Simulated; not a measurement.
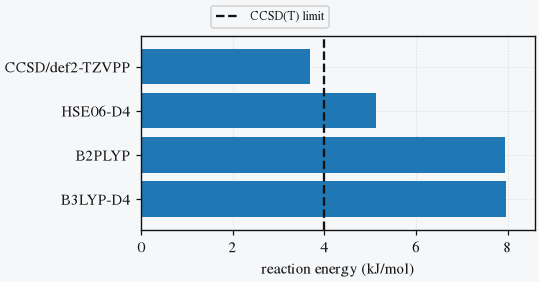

Electronic reaction energy of AlCl₂F ([F][Al]([Cl])[Cl]) + CH₃FSZn (C[S][Zn][F]) → CH₃AlClFS (C[S][Al]([F])[Cl]) + ZnClF ([F][Zn][Cl]) (SMILES in brackets) at several levels (functionals in def2-TZVPP unless a basis is named), isolated molecules at PBE0-D4 triple-zeta geometries, minima by their frequencies, no zero-point or thermal terms. The line is frozen-core CCSD(T) at the basis limit (MP2 extrapolated from triple and quadruple zeta, plus CCSD(T) less MP2 in a smaller set). Choice of cores on heavy atoms: Zn/Cu 3s3p. B2PLYP holds a correlation term that converges slowly with the basis, so part of the distance to the limit is basis error. No dispersion term is added to B2PLYP. The distance of CCSD/def2-TZVPP to the limit includes basis error.

What range do the values span, the line included?

From 3.7 kJ/mol (CCSD/def2-TZVPP) to 8.0 kJ/mol (B3LYP-D4).

Which level comes closest to the line (CCSD(T) limit), and which misses most?

Closest CCSD/def2-TZVPP (3.7 kJ/mol), against 4.0 kJ/mol; farthest B3LYP-D4 (8.0 kJ/mol).

Known limits of this run: no scalar relativity up to krypton; one conformer of each flexible molecule.
